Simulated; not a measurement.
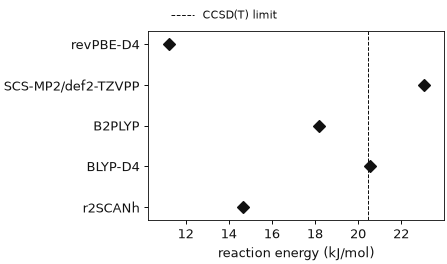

Electronic reaction energy of C₃H₈Cl₃NSi (CC(C)N[Si](Cl)(Cl)Cl) + H₂S (S) → SiHSCl₃ (S[Si](Cl)(Cl)Cl) + C₃H₉N (CC(C)N) (SMILES in brackets) at several levels (functionals in def2-TZVPP unless a basis is named), isolated molecules at PBE0-D4 triple-zeta geometries, minima by their frequencies, no zero-point or thermal terms. The line is frozen-core CCSD(T) at the basis limit (MP2 extrapolated from triple and quadruple zeta, plus CCSD(T) less MP2 in a smaller set). B2PLYP holds a correlation term that converges slowly with the basis, so part of the distance to the limit is basis error. No dispersion term is added to B2PLYP and r2SCANh. The distance of SCS-MP2/def2-TZVPP to the limit includes basis error.

### What range do the values span, the line included?

From 11.2 kJ/mol (revPBE-D4) to 23.0 kJ/mol (SCS-MP2/def2-TZVPP).

### Give the values.

```
             level  kJ/mol  less CCSD(T) limit
         revPBE-D4    11.2                −9.2
SCS-MP2/def2-TZVPP    23.0                 2.6
            B2PLYP    18.2                −2.3
           BLYP-D4    20.5                 0.1
           r2SCANh    14.6                −5.8
     CCSD(T) limit    20.5                 0.0
```

Caveats: one conformer of each flexible molecule.
